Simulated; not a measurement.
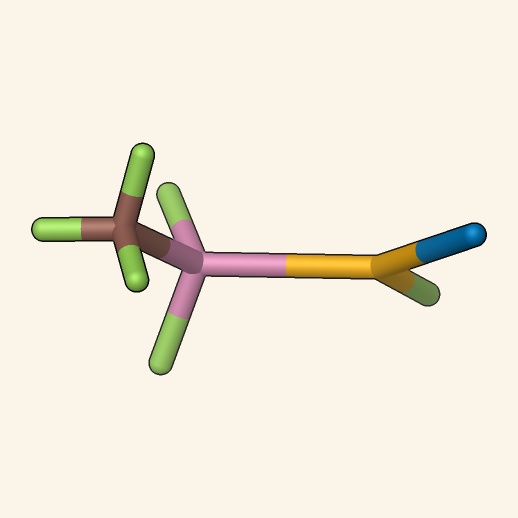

Simulated data, not a measurement (program: the program).

Rendered structure (stick style). Colours: lithium blue, aluminium orange, carbon brown, silicon pink, hydrogen green.

### Which formula does it have?

CH₆AlLiSi, 10 atoms: 1 carbon, 6 hydrogen, 1 aluminium, 1 lithium and 1 silicon.

### Count the bonded pairs by element.

3 C–H, 2 Si–H, 1 Al–Li, 1 Al–H, 1 C–Si, 1 Al–Si. Sticks follow a distance rule.

Cost: the PBE0-D4/def2-TZVP run behind this (10 atoms in its input) took 22 s on 2 threads of Arm Neoverse V1. The host was shared with other jobs. The program was a development build.
